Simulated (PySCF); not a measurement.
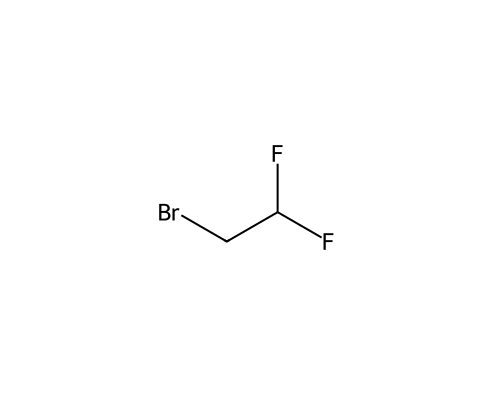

Question: Give its SMILES.

Answer: FC(F)CBr

Question: What is the molecular formula?

Answer: C2H3BrF2.

Question: An optimisation with GFN2-xTB gave a structure of which point group?

Answer: C1. Other conformers may differ.

More results for the same structure follow; atom numbers are the same in all pictures, views and colours differ. The geometry was computed by an optimisation with GFN2-xTB. No frequency run is at hand to confirm it as a minimum.

## Electronic properties

No frequency run is at hand to confirm it as a minimum. Properties computed with PBE0/def2-SVPD, gas phase (PySCF 2.14.0). Excitations: vertical, linear response.

What does the calculation give?

- dipole moment: 1.36 D
- HOMO energy (Kohn–Sham orbital): −8.48 eV
- LUMO energy (Kohn–Sham orbital): −0.70 eV
- HOMO–LUMO gap: 7.78 eV
- mean static polarisability: 49.0 bohr³
- lowest vertical singlet excitation: 6.15 eV
- its oscillator strength: 0.001
- brightest of the 6 lowest singlets: 7.99 eV
- its oscillator strength: 0.07

## Charges

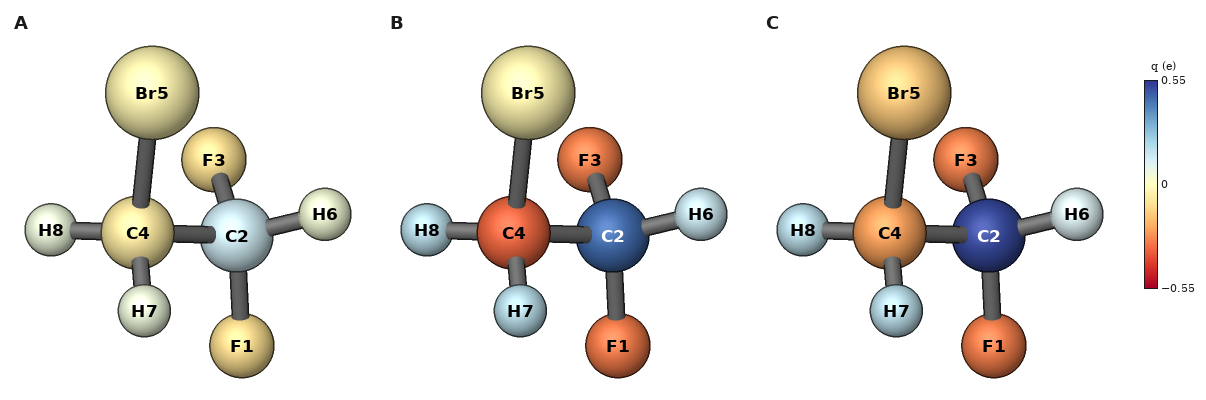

Atomic charges of one calculation by 3 schemes, on one colour scale. No frequency run is at hand to confirm it as a minimum. Level of theory: PBE0/pcSseg-1 (PySCF 2.14.0).

Question: The schemes are Hirshfeld, IAO, Mulliken. Which panel shows which?

Answer: A Hirshfeld, B IAO, C Mulliken.

List the charges (e), one line for each set of equivalent atoms.

```tsv
atom	Hirshfeld	IAO	Mulliken
F1	−0.10	−0.30	−0.30
C2	0.14	0.45	0.52
F3	−0.10	−0.30	−0.29
C4	−0.07	−0.34	−0.24
Br5	−0.03	−0.04	−0.15
H6	0.05	0.15	0.11
H7	0.06	0.18	0.18
H8	0.06	0.18	0.18
```

## NMR shielding

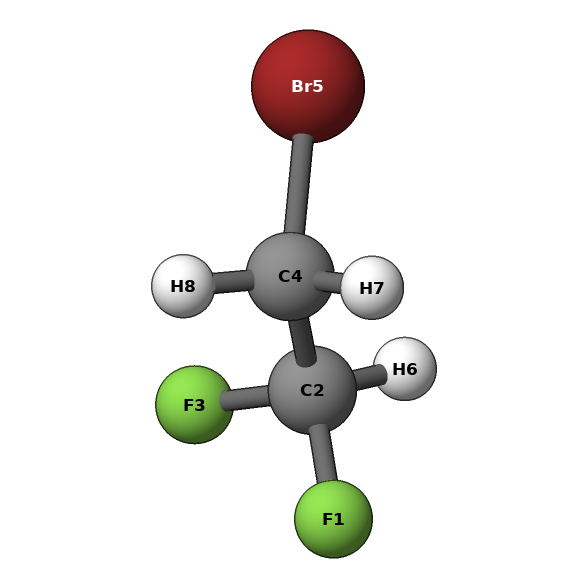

The questions are on isotropic NMR shieldings of the H atoms. No frequency run is at hand to confirm it as a minimum. Method: GIAO PBE0/pcSseg-1 NMR shielding, non-relativistic, gas phase (PySCF 2.14.0).

List the isotropic NMR shieldings of the H atoms.

| atom | σ (ppm) |
| --- | --- |
| H6 | 25.52 |
| H7 | 28.19 |
| H8 | 28.00 |

Mulliken values depend strongly on the basis set and can even reverse the polarity of a bond. The geometry is semi-empirical. Around Br such bond lengths and angles can be off by a tenth of an ångström or more and by several degrees, and values that hang on the shape move with them.

Wall times with 8 atoms in the input: PBE0/pcSseg-1 NMR shielding, 6.2 s; TDDFT PBE0/def2-SVPD, 7.4 s. They ran on one thread of AMD EPYC 9R45. Each time covers all that its run computed. The hosts were shared with other jobs.
